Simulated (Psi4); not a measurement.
**Na3H3 ((NaH)3 ring) at B2PLYP/def2-TZVP (density fitting for correlation)**

Aim: the vertical ionisation energy of Na3H3 ((NaH)3 ring) at B2PLYP/def2-TZVP (density fitting for correlation), from 2 runs. 

The results are computed with Psi4 1.11.

2 further runs of the same task are left out: 2 set aside as unsound or not needed.

## Step 1: The molecule

The species is Na3H3 (6 atoms), meant as a singlet with charge 0. Geometry: a GFN2-xTB relaxation, a rough one for these elements and not checked as a minimum.

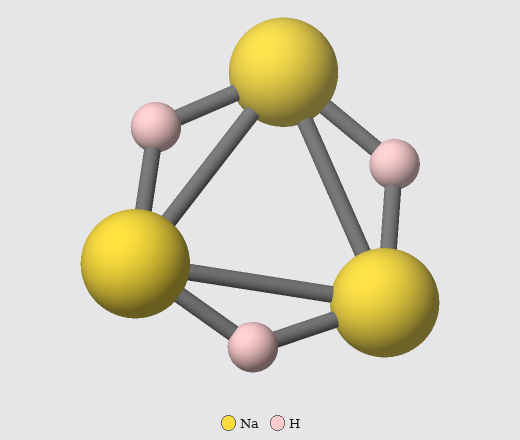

The structure, seen from a chosen angle (sodium yellow, hydrogen pink).

## Step 2: A single-point energy at B2PLYP/def2-TZVP (density fitting for correlation)

File calc.inp:

```
memory 1600 MB

molecule {
  0 1
  Na
  H 1 r2
  Na 2 r3 1 a3
  H 3 r4 2 a4 1 d4
  Na 4 r5 3 a5 2 d5
  H 5 r6 4 a6 3 d6

  r2 = 1.72122
  r3 = 1.720248
  a3 = 124.43762
  r4 = 1.719561
  a4 = 115.48022
  d4 = -0.8121
  r5 = 1.718601
  a5 = 124.59525
  d5 = 0.43698
  r6 = 1.720609
  a6 = 115.52503
  d6 = -0.04874
  symmetry c1
}

set {
  basis def2-TZVP
  puream true
  e_convergence 1e-09
  d_convergence 1e-08
  scf_type pk
  dft_radial_points 99
  dft_spherical_points 590
  num_frozen_docc 3
}

E, wfn = energy('b2plyp', return_wfn=True)
```

Run with:

```
psi4 -n 1 calc.inp calc.out
```

calc.out:

```text
Psi4 1.11 release

   => Loading Basis Set <=

    Name: DEF2-TZVP
    Role: ORBITAL
    Keyword: BASIS

         ---------------------------------------------------------
                                   SCF
                              RKS Reference
                        1 Threads,   1525 MiB Core
         ---------------------------------------------------------

  ==> Geometry <==

    Molecular point group: c1
    Full point group: C1

    Geometry (in Angstrom), charge = 0, multiplicity = 1:

       Center              X                  Y                   Z               Mass
    ------------   -----------------  -----------------  -----------------  -----------------
         NA           0.010915534600     1.486857447169    -0.937653995658    22.989769282000
         H            0.010915534600     1.486857447169     0.783566004342     1.007825032230
         NA           0.010915534600     0.068096039577     1.756381120296    22.989769282000
         H           -0.011085831761    -1.419764869590     0.894594669038     1.007825032230
         NA          -0.021407989516    -1.555018670945    -0.818644736147    22.989769282000
         H           -0.009480687922    -0.065605643203    -1.680040059533     1.007825032230

  Running in c1 symmetry.

  Rotational constants: A =      0.15217  B =      0.15210  C =      0.07607 [cm^-1]
  Rotational constants: A =   4561.93899  B =   4559.89512  C =   2280.46037 [MHz]
  Nuclear repulsion =   89.025043722946222

  Charge       = 0
  Multiplicity = 1
  Electrons    = 36
  Nalpha       = 18
  Nbeta        = 18

  ==> Algorithm <==

  SCF Algorithm Type is PK.
  DIIS enabled.
  MOM disabled.
  Fractional occupation disabled.
  Guess Type is SAD.
  Energy threshold   = 1.00e-09
  Density threshold  = 1.00e-08
  Integral threshold = 1.00e-12

  ==> Primary Basis <==

  Basis Set: DEF2-TZVP
    Blend: DEF2-TZVP
    Number of shells: 48
    Number of basis functions: 114
    Number of Cartesian functions: 123
    Spherical Harmonics?: true
    Max angular momentum: 2

  ==> DFT Potential <==

   => LibXC <=

    Version 7.1.2

   => Composite Functional: B2PLYP <=

    B2PLYP Double Hybrid Exchange-Correlation Functional

    Deriv               =              1
    GGA                 =           TRUE
    Meta                =          FALSE

    Exchange Hybrid     =           TRUE
    MP2 Hybrid          =           TRUE

   => Exchange Functionals <=

    0.4700     XC_GGA_X_B88

   => Exact (HF) Exchange <=

    0.5300               HF

   => Correlation Functionals <=

    0.7300     XC_GGA_C_LYP

   => MP2 Correlation <=

    0.2700       MP2

   => LibXC Density Thresholds  <==

    XC_GGA_C_LYP:  1.00E-14
    XC_GGA_X_B88:  1.00E-15

   => Molecular Quadrature <=

    Radial Scheme          =       TREUTLER
    Pruning Scheme         =           NONE
    Nuclear Scheme         =       TREUTLER

    Blocking Scheme        =         OCTREE
    BS radius alpha        =              1
    Pruning alpha          =              1
    Radial Points          =             99
    Spherical Points       =            590
    Total Points           =         327527
    Total Blocks           =           2529
    Max Points             =            256
    Max Functions          =            112
    Weights Tolerance      =       1.00E-15

  ==> Integral Setup <==

  Using in-core PK algorithm.
   Calculation information:
      Number of atoms:                   6
      Number of AO shells:              48
      Number of primitives:             93
      Number of atomic orbitals:       123
      Number of basis functions:       114

      Integral cutoff                 1.00e-12
      Number of threads:                 1

  Performing in-core PK
  Using 42974580 doubles for integral storage.
  We computed 626937 shell quartets total.
  Whereas there are 692076 unique shell quartets.

  ==> DiskJK: Disk-Based J/K Matrices <==

    J tasked:                  Yes
    K tasked:                  Yes
    wK tasked:                  No
    Memory [MiB]:             1029
    Schwarz Cutoff:          1E-12

  Cached 12.5% of DFT collocation blocks in 0.104 [GiB].

  Minimum eigenvalue in the overlap matrix is 3.4390777355E-03.
  Reciprocal condition number of the overlap matrix is 4.7377712282E-04.
    Using symmetric orthogonalization.

  ==> Pre-Iterations <==

  SCF Guess: Superposition of Atomic Densities via on-the-fly atomic UHF (no occupation information).

   -------------------------
    Irrep   Nso     Nmo
   -------------------------
     A        114     114
   -------------------------
    Total     114     114
   -------------------------

  ==> Iterations <==

                        Total Energy        Delta E     RMS |[F,P]|

   @RKS iter SAD:  -487.91624968939755   -4.87916e+02   0.00000e+00
   @RKS iter   1:  -488.12437120348079   -2.08122e-01   2.91404e-03 DIIS/ADIIS
   @RKS iter   2:  -488.20384610278711   -7.94749e-02   1.09563e-03 DIIS/ADIIS
   @RKS iter   3:  -488.21171517770830   -7.86907e-03   8.48733e-05 DIIS
   @RKS iter   4:  -488.21174254082808   -2.73631e-05   2.20038e-05 DIIS
   @RKS iter   5:  -488.21174455781397   -2.01699e-06   3.00036e-06 DIIS
   @RKS iter   6:  -488.21174467090452   -1.13091e-07   2.39906e-07 DIIS
   @RKS iter   7:  -488.21174467177019   -8.65668e-10   3.55373e-08 DIIS
   @RKS iter   8:  -488.21174467178258   -1.23919e-11   2.23422e-09 DIIS
  Energy and wave function converged.

  ==> Post-Iterations <==

   Electrons on quadrature grid:
      Ntotal   =   35.9999998116 ; deviation = -1.884e-07

    Orbital Energies [Eh]
    ---------------------

    Doubly Occupied:

       1A    -39.233481     2A    -39.233407     3A    -39.233356
       4A     -2.385456     5A     -2.385184     6A     -2.385138
       7A     -1.233460     8A     -1.231565     9A     -1.231552
      10A     -1.230711    11A     -1.230316    12A     -1.230266
      13A     -1.229252    14A     -1.229245    15A     -1.228294
      16A     -0.293735    17A     -0.237406    18A     -0.237400

    Virtual:

      19A      0.013062    20A      0.013865    21A      0.013878
      22A      0.021025    23A      0.059720    24A      0.059729
      25A      0.063234    26A      0.063252    27A      0.074204
      28A      0.087254    29A      0.087293    30A      0.090053
      31A      0.130645    32A      0.149086    33A      0.149125
      34A      0.170332    35A      0.184551    36A      0.222757
      37A      0.222784    38A      0.249194    39A      0.249203
      40A      0.261488    41A      0.262615    42A      0.286023
      43A      0.286064    44A      0.292143    45A      0.292622
      46A      0.292637    47A      0.357658    48A      0.358234
      49A      0.358326    50A      0.386786    51A      0.407860
      52A      0.407900    53A      0.445474    54A      0.445551
      55A      0.520798    56A      0.530932    57A      0.546390
      58A      0.546835    59A      0.621993    60A      0.622160
      61A      1.115903    62A      1.116052    63A      1.149194
      64A      1.149358    65A      1.159154    66A      1.177172
      67A      1.182458    68A      1.182484    69A      1.185323
      70A      1.185400    71A      1.186804    72A      1.193774
      73A      1.246757    74A      1.246850    75A      1.296804
      76A      1.345466    77A      1.352738    78A      1.378773
      79A      1.378797    80A      1.415825    81A      1.416278
      82A      1.483026    83A      1.483131    84A      1.495614
      85A      1.748355    86A      1.804441    87A      1.804791
      88A      1.907234    89A      2.049027    90A      2.049166
      91A      2.328796    92A      2.329260    93A      2.434534
      94A      2.847184    95A      2.968444    96A      2.968703
      97A      3.875851    98A      4.174538    99A      4.175227
     100A      5.961844   101A      5.961881   102A      5.962511
     103A      5.969058   104A      5.969199   105A      5.970172
     106A      5.970235   107A      5.973252   108A      5.996719
     109A      6.025359   110A      6.054215   111A      6.054353
     112A      6.061997   113A      6.114895   114A      6.115097

    Final Occupation by Irrep:
              A
    DOCC [    18 ]
    NA   [    18 ]
    NB   [    18 ]

  @RKS Final Energy:  -488.21174467178258

   => Energetics <=

    Nuclear Repulsion Energy =             89.0250437229462221
    One-Electron Energy =                -865.7826708152182391
    Two-Electron Energy =                 309.8827403401546121
    DFT Exchange-Correlation Energy =     -21.3368579196651353
    Empirical Dispersion Energy =           0.0000000000000000
    VV10 Nonlocal Energy =                  0.0000000000000000
    Total Energy =                       -488.2117446717825828

Computation Completed

Properties will be evaluated at   0.000000,   0.000000,   0.000000 [a0]

Properties computed using the SCF density matrix

 Multipole Moments:

 ------------------------------------------------------------------------------------
     Multipole            Electronic (a.u.)      Nuclear  (a.u.)        Total (a.u.)
 ------------------------------------------------------------------------------------

 L = 1.  Multiply by 2.5417464519 to convert [e a0] to [Debye]
 Dipole X            :          0.0215138           -0.0094432            0.0120706
 Dipole Y            :         -0.0037672            0.0014549           -0.0023123
 Dipole Z            :          0.0045996           -0.0018389            0.0027606
 Magnitude           :                                                    0.0125963

 ------------------------------------------------------------------------------------

	total time  =          8 seconds =       0.13 minutes

   => Loading Basis Set <=

    Name: (DEF2-TZVP AUX)
    Role: RIFIT
    Keyword: DF_BASIS_MP2

	 --------------------------------------------------------
	                          DF-MP2
	      2nd-Order Density-Fitted Moller-Plesset Theory
	              RMP2 Wavefunction,   1 Threads

	 --------------------------------------------------------

   => Auxiliary Basis Set <=

  Basis Set: (DEF2-TZVP AUX)
    Blend: DEF2-TZVP-RI
    Number of shells: 108
    Number of basis functions: 342
    Number of Cartesian functions: 408
    Spherical Harmonics?: true
    Max angular momentum: 3

	 --------------------------------------------------------
	                 NBF =   114, NAUX =   342
	 --------------------------------------------------------
	   CLASS    FOCC     OCC    AOCC    AVIR     VIR    FVIR
	   PAIRS       3      18      15      96      96       0
	 --------------------------------------------------------

	-----------------------------------------------------------
	 ==================> DF-MP2 Energies <====================
	-----------------------------------------------------------
	 Reference Energy          =    -488.2117446717825828 [Eh]
	 Singles Energy            =      -0.0000000000000000 [Eh]
	 Same-Spin Energy          =      -0.1626779251606808 [Eh]
	 Opposite-Spin Energy      =      -0.4921173836330148 [Eh]
	 Correlation Energy        =      -0.6547953087936955 [Eh]
	 Total Energy              =    -488.8665399805763059 [Eh]
	-----------------------------------------------------------
	 ================> DF-SCS-MP2 Energies <==================
	-----------------------------------------------------------
	 SCS Same-Spin Scale       =       0.3333333333333333 [-]
	 SCS Opposite-Spin Scale   =       1.2000000000000000 [-]
	 SCS Same-Spin Energy      =      -0.0542259750535603 [Eh]
	 SCS Opposite-Spin Energy  =      -0.5905408603596177 [Eh]
	 SCS Correlation Energy    =      -0.6447668354131780 [Eh]
	 SCS Total Energy          =    -488.8565115071957621 [Eh]
	-----------------------------------------------------------

    B2PLYP Energy Summary
    ---------------------
    DFT Reference Energy                  =  -488.2117446717825828
    Scaled MP2 Correlation                =    -0.1767947333742978
    @Final double-hybrid DFT total energy =  -488.3885394051569051

	total time  =          0 seconds =       0.00 minutes

    Psi4 run time: 0:00:08.35
```

It took 9.3 s on 1 thread of Intel Xeon 6975P-C (Granite Rapids), shared host; peak memory 0.66 GiB.

(Continued in part 2 of 2.)
